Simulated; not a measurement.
# Molecular dynamics of GeSiH$_{6}$Cl$_{2}$ (part 1 of 5)

- system: GeSiH$_{6}$Cl$_{2}$
- method: RKS PBE0/def2-SVP

It belongs to a series of runs on one base structure; here: dynamics from the highest image of the converged band. Figures and captions count atoms from 1; the log counts them from 0 in places.

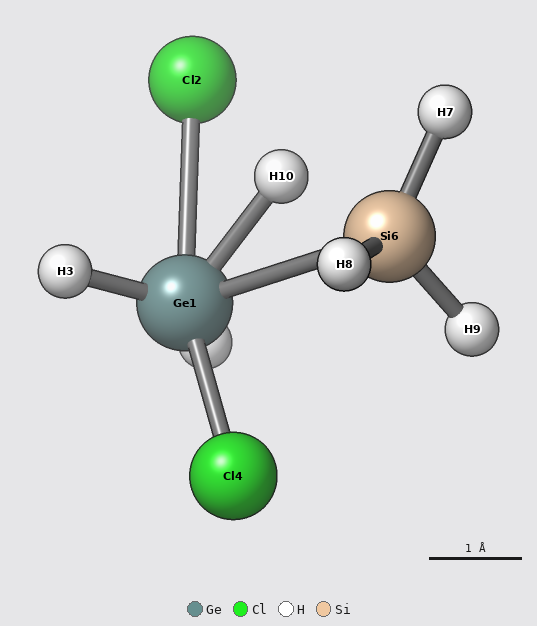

Fig. 1: The input geometry (ball-and-stick view, seen at a tilt; atoms are numbered from 1 in the order of the input). Sticks mark near contacts.

The input:
```yaml
crystal:
  periodic: [false, false, false]
  atoms:
    - { symbol: Ge, position_ang: [-0.045104, 0.209394, 0.046479] }
    - { symbol: Cl, position_ang: [1.022553, -0.843569, 2.13938] }
    - { symbol: H, position_ang: [0.944088, -0.590153, -0.785241] }
    - { symbol: Cl, position_ang: [-0.695337, 1.733767, -1.462394] }
    - { symbol: H, position_ang: [-1.395429, -0.22871, 0.589123] }
    - { symbol: Si, position_ang: [0.928956, 2.503047, 1.111515] }
    - { symbol: H, position_ang: [1.690859, 2.570768, 2.393939] }
    - { symbol: H, position_ang: [1.779512, 2.891197, -0.040055] }
    - { symbol: H, position_ang: [-0.367957, 3.214658, 1.219018] }
    - { symbol: H, position_ang: [0.860761, 0.8, 1.433235] }
basis:
  gaussian: { orbitals: def2-SVP }
hamiltonian:
  xc: pbe0
md:
  timestep: 0.5
  n_steps: 200
  ensemble: nve
  temperature: 100.0
  initial_velocities: maxwell_boltzmann
  seed: 5274
```

Command:
```bash
dft run input.yaml --threads 4 --pin off --max-ram 5120MiB --backend cpu --events-out ev --progress --plain --runs-dir out
```

Output:
```
Engine: dft, aarch64-unknown-linux-gnu
Functional definition: PBE0
  parameter a = 0.25
  parameter kappa = 0.804
  parameter beta = 0.06672455060314922
  exchange = (1 - a)*pbe_x(kappa = kappa, mu = beta*pi^2/3) + a*exact_x
  correlation = pbe_c(beta = beta)
1186 factors; integrals over basis functions are off by at most 4.2e-4 eV
mean field evaluation 1: about -89501.0428 eV, gradient 2.3e1 eV
mean field evaluation 2: about -89500.1990 eV, gradient 3.0e1 eV
mean field evaluation 4: about -89502.0780 eV, gradient 9.9e-1 eV
mean field evaluation 8: about -89502.0900 eV, gradient 1.1e-2 eV
mean field -89502.08995940 eV, -3289.1411393124 hartree, gradient 8.4e-5 eV, S^2 0.000000; 0 other end points of the search recorded, 0 dependent functions left out
the calculation of the forces begins
reference -89502.08998530 eV, -3289.1411402643 hartree; 43, 43 occupied and 73, 73 virtual orbitals, 1186 factors
md step     0: t =     0.00 fs  T =   100.0 K  F+E_penalty+E_count = -89502.08995940 eV  E_kin = 0.103408 eV  conserved = -89501.98655140 eV  (24 SCF iters)
these checks for a lower state are left out or cut short: starts, cluster_reference, orbital_swaps, neighbouring_geometries, increment
1186 factors; integrals over basis functions are off by at most 4.3e-4 eV
mean field evaluation 16: about -89502.0879 eV, gradient 5.1e-1 eV
mean field -89502.08874756 eV, -3289.1410947783 hartree, gradient 1.1e-5 eV, S^2 0.000000; 0 other end points of the search recorded, 0 dependent functions left out
the calculation of the forces begins
reference -89502.08877344 eV, -3289.1410957291 hartree; 43, 43 occupied and 73, 73 virtual orbitals, 1186 factors
md step     1: t =     0.50 fs  T =    98.8 K  F+E_penalty+E_count = -89502.08874756 eV  E_kin = 0.102203 eV  conserved = -89501.98654412 eV  (24 SCF iters)
[... from here on the SCF iterations and repeated set-up lines of each step are left out, up to the last step ...]
md step     2: t =     1.00 fs  T =    95.5 K  F+E_penalty+E_count = -89502.08527184 eV  E_kin = 0.098761 eV  conserved = -89501.98651075 eV  (25 SCF iters)
md step     3: t =     1.50 fs  T =    90.5 K  F+E_penalty+E_count = -89502.08008613 eV  E_kin = 0.093630 eV  conserved = -89501.98645564 eV  (25 SCF iters)
md step     4: t =     2.00 fs  T =    84.8 K  F+E_penalty+E_count = -89502.07407895 eV  E_kin = 0.087690 eV  conserved = -89501.98638903 eV  (24 SCF iters)
md step     5: t =     2.50 fs  T =    79.3 K  F+E_penalty+E_count = -89502.06831615 eV  E_kin = 0.081992 eV  conserved = -89501.98632374 eV  (25 SCF iters)
md step     6: t =     3.00 fs  T =    75.0 K  F+E_penalty+E_count = -89502.06383603 eV  E_kin = 0.077562 eV  conserved = -89501.98627354 eV  (25 SCF iters)
md step     7: t =     3.50 fs  T =    72.7 K  F+E_penalty+E_count = -89502.06143612 eV  E_kin = 0.075187 eV  conserved = -89501.98624907 eV  (25 SCF iters)
md step     8: t =     4.00 fs  T =    72.8 K  F+E_penalty+E_count = -89502.06150730 eV  E_kin = 0.075252 eV  conserved = -89501.98625518 eV  (25 SCF iters)
md step     9: t =     4.50 fs  T =    75.1 K  F+E_penalty+E_count = -89502.06395818 eV  E_kin = 0.077669 eV  conserved = -89501.98628956 eV  (25 SCF iters)
md step    10: t =     5.00 fs  T =    79.2 K  F+E_penalty+E_count = -89502.06825051 eV  E_kin = 0.081907 eV  conserved = -89501.98634359 eV  (25 SCF iters)
md step    11: t =     5.50 fs  T =    84.3 K  F+E_penalty+E_count = -89502.07353279 eV  E_kin = 0.087128 eV  conserved = -89501.98640476 eV  (25 SCF iters)
md step    12: t =     6.00 fs  T =    89.3 K  F+E_penalty+E_count = -89502.07883383 eV  E_kin = 0.092373 eV  conserved = -89501.98646049 eV  (25 SCF iters)
md step    13: t =     6.50 fs  T =    93.6 K  F+E_penalty+E_count = -89502.08326368 eV  E_kin = 0.096764 eV  conserved = -89501.98650017 eV  (25 SCF iters)
md step    14: t =     7.00 fs  T =    96.4 K  F+E_penalty+E_count = -89502.08617960 eV  E_kin = 0.099662 eV  conserved = -89501.98651759 eV  (25 SCF iters)
md step    15: t =     7.50 fs  T =    97.5 K  F+E_penalty+E_count = -89502.08728680 eV  E_kin = 0.100775 eV  conserved = -89501.98651146 eV  (25 SCF iters)
md step    16: t =     8.00 fs  T =    96.9 K  F+E_penalty+E_count = -89502.08666588 eV  E_kin = 0.100181 eV  conserved = -89501.98648485 eV  (25 SCF iters)
md step    17: t =     8.50 fs  T =    95.1 K  F+E_penalty+E_count = -89502.08473238 eV  E_kin = 0.098290 eV  conserved = -89501.98644216 eV  (24 SCF iters)
md step    18: t =     9.00 fs  T =    92.6 K  F+E_penalty+E_count = -89502.08215202 eV  E_kin = 0.095760 eV  conserved = -89501.98639196 eV  (25 SCF iters)
md step    19: t =     9.50 fs  T =    90.3 K  F+E_penalty+E_count = -89502.07971722 eV  E_kin = 0.093375 eV  conserved = -89501.98634217 eV  (26 SCF iters)
md step    20: t =    10.00 fs  T =    88.9 K  F+E_penalty+E_count = -89502.07821736 eV  E_kin = 0.091917 eV  conserved = -89501.98630075 eV  (25 SCF iters)
md step    21: t =    10.50 fs  T =    89.0 K  F+E_penalty+E_count = -89502.07831287 eV  E_kin = 0.092039 eV  conserved = -89501.98627409 eV  (25 SCF iters)
md step    22: t =    11.00 fs  T =    91.1 K  F+E_penalty+E_count = -89502.08043212 eV  E_kin = 0.094166 eV  conserved = -89501.98626633 eV  (25 SCF iters)
md step    23: t =    11.50 fs  T =    95.2 K  F+E_penalty+E_count = -89502.08470394 eV  E_kin = 0.098425 eV  conserved = -89501.98627904 eV  (25 SCF iters)
md step    24: t =    12.00 fs  T =   101.2 K  F+E_penalty+E_count = -89502.09093384 eV  E_kin = 0.104623 eV  conserved = -89501.98631072 eV  (25 SCF iters)
md step    25: t =    12.50 fs  T =   108.6 K  F+E_penalty+E_count = -89502.09862858 eV  E_kin = 0.112272 eV  conserved = -89501.98635697 eV  (25 SCF iters)
md step    26: t =    13.00 fs  T =   116.7 K  F+E_penalty+E_count = -89502.10706603 eV  E_kin = 0.120655 eV  conserved = -89501.98641101 eV  (25 SCF iters)
md step    27: t =    13.50 fs  T =   124.7 K  F+E_penalty+E_count = -89502.11540279 eV  E_kin = 0.128938 eV  conserved = -89501.98646476 eV  (25 SCF iters)
md step    28: t =    14.00 fs  T =   131.8 K  F+E_penalty+E_count = -89502.12280515 eV  E_kin = 0.136296 eV  conserved = -89501.98650891 eV  (25 SCF iters)
md step    29: t =    14.50 fs  T =   137.4 K  F+E_penalty+E_count = -89502.12859146 eV  E_kin = 0.142055 eV  conserved = -89501.98653619 eV  (25 SCF iters)
md step    30: t =    15.00 fs  T =   141.0 K  F+E_penalty+E_count = -89502.13235866 eV  E_kin = 0.145819 eV  conserved = -89501.98653998 eV  (25 SCF iters)
md step    31: t =    15.50 fs  T =   142.7 K  F+E_penalty+E_count = -89502.13407991 eV  E_kin = 0.147563 eV  conserved = -89501.98651725 eV  (25 SCF iters)
md step    32: t =    16.00 fs  T =   142.8 K  F+E_penalty+E_count = -89502.13414534 eV  E_kin = 0.147675 eV  conserved = -89501.98647015 eV  (24 SCF iters)
md step    33: t =    16.50 fs  T =   142.1 K  F+E_penalty+E_count = -89502.13332720 eV  E_kin = 0.146921 eV  conserved = -89501.98640610 eV  (25 SCF iters)
md step    34: t =    17.00 fs  T =   141.5 K  F+E_penalty+E_count = -89502.13266186 eV  E_kin = 0.146325 eV  conserved = -89501.98633700 eV  (25 SCF iters)
md step    35: t =    17.50 fs  T =   142.1 K  F+E_penalty+E_count = -89502.13325974 eV  E_kin = 0.146983 eV  conserved = -89501.98627669 eV  (25 SCF iters)
md step    36: t =    18.00 fs  T =   144.9 K  F+E_penalty+E_count = -89502.13608004 eV  E_kin = 0.149841 eV  conserved = -89501.98623917 eV  (25 SCF iters)
md step    37: t =    18.50 fs  T =   150.4 K  F+E_penalty+E_count = -89502.14171925 eV  E_kin = 0.155486 eV  conserved = -89501.98623330 eV  (25 SCF iters)
md step    38: t =    19.00 fs  T =   158.6 K  F+E_penalty+E_count = -89502.15027571 eV  E_kin = 0.164016 eV  conserved = -89501.98626012 eV  (25 SCF iters)
md step    39: t =    19.50 fs  T =   169.2 K  F+E_penalty+E_count = -89502.16133044 eV  E_kin = 0.175017 eV  conserved = -89501.98631320 eV  (25 SCF iters)
md step    40: t =    20.00 fs  T =   181.5 K  F+E_penalty+E_count = -89502.17404784 eV  E_kin = 0.187668 eV  conserved = -89501.98637956 eV  (26 SCF iters)
md step    41: t =    20.50 fs  T =   194.3 K  F+E_penalty+E_count = -89502.18737138 eV  E_kin = 0.200926 eV  conserved = -89501.98644552 eV  (25 SCF iters)
md step    42: t =    21.00 fs  T =   206.7 K  F+E_penalty+E_count = -89502.20025079 eV  E_kin = 0.213753 eV  conserved = -89501.98649741 eV  (24 SCF iters)
md step    43: t =    21.50 fs  T =   217.9 K  F+E_penalty+E_count = -89502.21185217 eV  E_kin = 0.225326 eV  conserved = -89501.98652609 eV  (24 SCF iters)
md step    44: t =    22.00 fs  T =   227.4 K  F+E_penalty+E_count = -89502.22170147 eV  E_kin = 0.235173 eV  conserved = -89501.98652842 eV  (25 SCF iters)
md step    45: t =    22.50 fs  T =   235.2 K  F+E_penalty+E_count = -89502.22974142 eV  E_kin = 0.243236 eV  conserved = -89501.98650588 eV  (25 SCF iters)
md step    46: t =    23.00 fs  T =   241.6 K  F+E_penalty+E_count = -89502.23630868 eV  E_kin = 0.249843 eV  conserved = -89501.98646526 eV  (25 SCF iters)
md step    47: t =    23.50 fs  T =   247.2 K  F+E_penalty+E_count = -89502.24204044 eV  E_kin = 0.255627 eV  conserved = -89501.98641357 eV  (25 SCF iters)
md step    48: t =    24.00 fs  T =   252.8 K  F+E_penalty+E_count = -89502.24774794 eV  E_kin = 0.261386 eV  conserved = -89501.98636149 eV  (25 SCF iters)
md step    49: t =    24.50 fs  T =   259.1 K  F+E_penalty+E_count = -89502.25426292 eV  E_kin = 0.267947 eV  conserved = -89501.98631625 eV  (25 SCF iters)
md step    50: t =    25.00 fs  T =   266.9 K  F+E_penalty+E_count = -89502.26230227 eV  E_kin = 0.276016 eV  conserved = -89501.98628626 eV  (25 SCF iters)
md step    51: t =    25.50 fs  T =   276.6 K  F+E_penalty+E_count = -89502.27234823 eV  E_kin = 0.286072 eV  conserved = -89501.98627594 eV  (25 SCF iters)
md step    52: t =    26.00 fs  T =   288.5 K  F+E_penalty+E_count = -89502.28457496 eV  E_kin = 0.298288 eV  conserved = -89501.98628670 eV  (25 SCF iters)
md step    53: t =    26.50 fs  T =   302.2 K  F+E_penalty+E_count = -89502.29882306 eV  E_kin = 0.312506 eV  conserved = -89501.98631713 eV  (24 SCF iters)
md step    54: t =    27.00 fs  T =   317.4 K  F+E_penalty+E_count = -89502.31462434 eV  E_kin = 0.328262 eV  conserved = -89501.98636249 eV  (25 SCF iters)
md step    55: t =    27.50 fs  T =   333.5 K  F+E_penalty+E_count = -89502.33127500 eV  E_kin = 0.344859 eV  conserved = -89501.98641611 eV  (25 SCF iters)
md step    56: t =    28.00 fs  T =   349.6 K  F+E_penalty+E_count = -89502.34794425 eV  E_kin = 0.361475 eV  conserved = -89501.98646933 eV  (25 SCF iters)
md step    57: t =    28.50 fs  T =   364.9 K  F+E_penalty+E_count = -89502.36380798 eV  E_kin = 0.377294 eV  conserved = -89501.98651360 eV  (25 SCF iters)
md step    58: t =    29.00 fs  T =   378.7 K  F+E_penalty+E_count = -89502.37818808 eV  E_kin = 0.391647 eV  conserved = -89501.98654131 eV  (24 SCF iters)
md step    59: t =    29.50 fs  T =   390.8 K  F+E_penalty+E_count = -89502.39067941 eV  E_kin = 0.404133 eV  conserved = -89501.98654602 eV  (25 SCF iters)
md step    60: t =    30.00 fs  T =   401.1 K  F+E_penalty+E_count = -89502.40124597 eV  E_kin = 0.414721 eV  conserved = -89501.98652498 eV  (25 SCF iters)
md step    61: t =    30.50 fs  T =   409.8 K  F+E_penalty+E_count = -89502.41026090 eV  E_kin = 0.423781 eV  conserved = -89501.98647963 eV  (26 SCF iters)
md step    62: t =    31.00 fs  T =   417.8 K  F+E_penalty+E_count = -89502.41847450 eV  E_kin = 0.432057 eV  conserved = -89501.98641734 eV  (25 SCF iters)
md step    63: t =    31.50 fs  T =   426.0 K  F+E_penalty+E_count = -89502.42689711 eV  E_kin = 0.440547 eV  conserved = -89501.98635004 eV  (25 SCF iters)
md step    64: t =    32.00 fs  T =   435.5 K  F+E_penalty+E_count = -89502.43660928 eV  E_kin = 0.450317 eV  conserved = -89501.98629230 eV  (24 SCF iters)
md step    65: t =    32.50 fs  T =   447.0 K  F+E_penalty+E_count = -89502.44853184 eV  E_kin = 0.462274 eV  conserved = -89501.98625813 eV  (25 SCF iters)
md step    66: t =    33.00 fs  T =   461.2 K  F+E_penalty+E_count = -89502.46320904 eV  E_kin = 0.476952 eV  conserved = -89501.98625666 eV  (24 SCF iters)
md step    67: t =    33.50 fs  T =   478.1 K  F+E_penalty+E_count = -89502.48066655 eV  E_kin = 0.494377 eV  conserved = -89501.98628947 eV  (24 SCF iters)
md step    68: t =    34.00 fs  T =   497.1 K  F+E_penalty+E_count = -89502.50038768 eV  E_kin = 0.514038 eV  conserved = -89501.98634985 eV  (24 SCF iters)
md step    69: t =    34.50 fs  T =   517.4 K  F+E_penalty+E_count = -89502.52141843 eV  E_kin = 0.534994 eV  conserved = -89501.98642483 eV  (24 SCF iters)
md step    70: t =    35.00 fs  T =   537.7 K  F+E_penalty+E_count = -89502.54257094 eV  E_kin = 0.556073 eV  conserved = -89501.98649811 eV  (29 SCF iters)
md step    71: t =    35.50 fs  T =   557.1 K  F+E_penalty+E_count = -89502.56267154 eV  E_kin = 0.576116 eV  conserved = -89501.98655554 eV  (29 SCF iters)
md step    72: t =    36.00 fs  T =   574.6 K  F+E_penalty+E_count = -89502.58078524 eV  E_kin = 0.594198 eV  conserved = -89501.98658720 eV  (29 SCF iters)
md step    73: t =    36.50 fs  T =   589.7 K  F+E_penalty+E_count = -89502.59637190 eV  E_kin = 0.609782 eV  conserved = -89501.98658997 eV  (29 SCF iters)
md step    74: t =    37.00 fs  T =   602.3 K  F+E_penalty+E_count = -89502.60934587 eV  E_kin = 0.622780 eV  conserved = -89501.98656596 eV  (29 SCF iters)
md step    75: t =    37.50 fs  T =   612.6 K  F+E_penalty+E_count = -89502.62004599 eV  E_kin = 0.633523 eV  conserved = -89501.98652272 eV  (29 SCF iters)
md step    76: t =    38.00 fs  T =   621.5 K  F+E_penalty+E_count = -89502.62912875 eV  E_kin = 0.642660 eV  conserved = -89501.98646863 eV  (29 SCF iters)
md step    77: t =    38.50 fs  T =   629.6 K  F+E_penalty+E_count = -89502.63742348 eV  E_kin = 0.651009 eV  conserved = -89501.98641438 eV  (29 SCF iters)
md step    78: t =    39.00 fs  T =   637.7 K  F+E_penalty+E_count = -89502.64576883 eV  E_kin = 0.659399 eV  conserved = -89501.98636936 eV  (24 SCF iters)
md step    79: t =    39.50 fs  T =   646.5 K  F+E_penalty+E_count = -89502.65486537 eV  E_kin = 0.668524 eV  conserved = -89501.98634101 eV  (24 SCF iters)
md step    80: t =    40.00 fs  T =   656.5 K  F+E_penalty+E_count = -89502.66516113 eV  E_kin = 0.678828 eV  conserved = -89501.98633301 eV  (24 SCF iters)
md step    81: t =    40.50 fs  T =   667.7 K  F+E_penalty+E_count = -89502.67678741 eV  E_kin = 0.690441 eV  conserved = -89501.98634625 eV  (26 SCF iters)
md step    82: t =    41.00 fs  T =   680.0 K  F+E_penalty+E_count = -89502.68954557 eV  E_kin = 0.703167 eV  conserved = -89501.98637830 eV  (24 SCF iters)
md step    83: t =    41.50 fs  T =   692.9 K  F+E_penalty+E_count = -89502.70294558 eV  E_kin = 0.716522 eV  conserved = -89501.98642405 eV  (24 SCF iters)
md step    84: t =    42.00 fs  T =   705.8 K  F+E_penalty+E_count = -89502.71628682 eV  E_kin = 0.729810 eV  conserved = -89501.98647647 eV  (29 SCF iters)
md step    85: t =    42.50 fs  T =   717.8 K  F+E_penalty+E_count = -89502.72876921 eV  E_kin = 0.742242 eV  conserved = -89501.98652742 eV  (29 SCF iters)
md step    86: t =    43.00 fs  T =   728.2 K  F+E_penalty+E_count = -89502.73962068 eV  E_kin = 0.753052 eV  conserved = -89501.98656833 eV  (29 SCF iters)
md step    87: t =    43.50 fs  T =   736.5 K  F+E_penalty+E_count = -89502.74822873 eV  E_kin = 0.761636 eV  conserved = -89501.98659271 eV  (29 SCF iters)
md step    88: t =    44.00 fs  T =   742.4 K  F+E_penalty+E_count = -89502.75425485 eV  E_kin = 0.767660 eV  conserved = -89501.98659435 eV  (29 SCF iters)
md step    89: t =    44.50 fs  T =   745.7 K  F+E_penalty+E_count = -89502.75772324 eV  E_kin = 0.771153 eV  conserved = -89501.98657029 eV  (29 SCF iters)
md step    90: t =    45.00 fs  T =   747.1 K  F+E_penalty+E_count = -89502.75905986 eV  E_kin = 0.772537 eV  conserved = -89501.98652259 eV  (29 SCF iters)
md step    91: t =    45.50 fs  T =   747.1 K  F+E_penalty+E_count = -89502.75906279 eV  E_kin = 0.772605 eV  conserved = -89501.98645771 eV  (29 SCF iters)
md step    92: t =    46.00 fs  T =   747.0 K  F+E_penalty+E_count = -89502.75879580 eV  E_kin = 0.772410 eV  conserved = -89501.98638548 eV  (24 SCF iters)
md step    93: t =    46.50 fs  T =   747.6 K  F+E_penalty+E_count = -89502.75941506 eV  E_kin = 0.773094 eV  conserved = -89501.98632149 eV  (24 SCF iters)
md step    94: t =    47.00 fs  T =   750.1 K  F+E_penalty+E_count = -89502.76194220 eV  E_kin = 0.775663 eV  conserved = -89501.98627881 eV  (24 SCF iters)
md step    95: t =    47.50 fs  T =   755.1 K  F+E_penalty+E_count = -89502.76705058 eV  E_kin = 0.780783 eV  conserved = -89501.98626771 eV  (24 SCF iters)
md step    96: t =    48.00 fs  T =   762.6 K  F+E_penalty+E_count = -89502.77490912 eV  E_kin = 0.788618 eV  conserved = -89501.98629130 eV  (24 SCF iters)
md step    97: t =    48.50 fs  T =   772.5 K  F+E_penalty+E_count = -89502.78513656 eV  E_kin = 0.798792 eV  conserved = -89501.98634442 eV  (24 SCF iters)
md step    98: t =    49.00 fs  T =   783.8 K  F+E_penalty+E_count = -89502.79688128 eV  E_kin = 0.810467 eV  conserved = -89501.98641468 eV  (24 SCF iters)
md step    99: t =    49.50 fs  T =   795.4 K  F+E_penalty+E_count = -89502.80900829 eV  E_kin = 0.822521 eV  conserved = -89501.98648776 eV  (24 SCF iters)
md step   100: t =    50.00 fs  T =   806.3 K  F+E_penalty+E_count = -89502.82033561 eV  E_kin = 0.833787 eV  conserved = -89501.98654847 eV  (29 SCF iters)
md step   101: t =    50.50 fs  T =   815.5 K  F+E_penalty+E_count = -89502.82986834 eV  E_kin = 0.843282 eV  conserved = -89501.98658611 eV  (26 SCF iters)
md step   102: t =    51.00 fs  T =   822.4 K  F+E_penalty+E_count = -89502.83697124 eV  E_kin = 0.850376 eV  conserved = -89501.98659516 eV  (26 SCF iters)
md step   103: t =    51.50 fs  T =   826.7 K  F+E_penalty+E_count = -89502.84145621 eV  E_kin = 0.854880 eV  conserved = -89501.98657657 eV  (26 SCF iters)
md step   104: t =    52.00 fs  T =   828.8 K  F+E_penalty+E_count = -89502.84357628 eV  E_kin = 0.857041 eV  conserved = -89501.98653568 eV  (26 SCF iters)
md step   105: t =    52.50 fs  T =   829.2 K  F+E_penalty+E_count = -89502.84394462 eV  E_kin = 0.857464 eV  conserved = -89501.98648098 eV  (26 SCF iters)
md step   106: t =    53.00 fs  T =   828.7 K  F+E_penalty+E_count = -89502.84340143 eV  E_kin = 0.856979 eV  conserved = -89501.98642239 eV  (24 SCF iters)
md step   107: t =    53.50 fs  T =   828.3 K  F+E_penalty+E_count = -89502.84285728 eV  E_kin = 0.856488 eV  conserved = -89501.98636948 eV  (24 SCF iters)
md step   108: t =    54.00 fs  T =   828.6 K  F+E_penalty+E_count = -89502.84314018 eV  E_kin = 0.856810 eV  conserved = -89501.98633064 eV  (24 SCF iters)
md step   109: t =    54.50 fs  T =   830.3 K  F+E_penalty+E_count = -89502.84486611 eV  E_kin = 0.858555 eV  conserved = -89501.98631101 eV  (24 SCF iters)
md step   110: t =    55.00 fs  T =   833.6 K  F+E_penalty+E_count = -89502.84835236 eV  E_kin = 0.862039 eV  conserved = -89501.98631306 eV  (24 SCF iters)
md step   111: t =    55.50 fs  T =   838.7 K  F+E_penalty+E_count = -89502.85357884 eV  E_kin = 0.867243 eV  conserved = -89501.98633580 eV  (24 SCF iters)
```

Time and hardware: the PBE0/def2-SVP dynamics run behind this (10 atoms in its input) needed 7.3 min on 4 threads of Arm Neoverse V1, with a peak memory of 0.31 GiB. The host was shared, so the time is rough. The program was a development build.
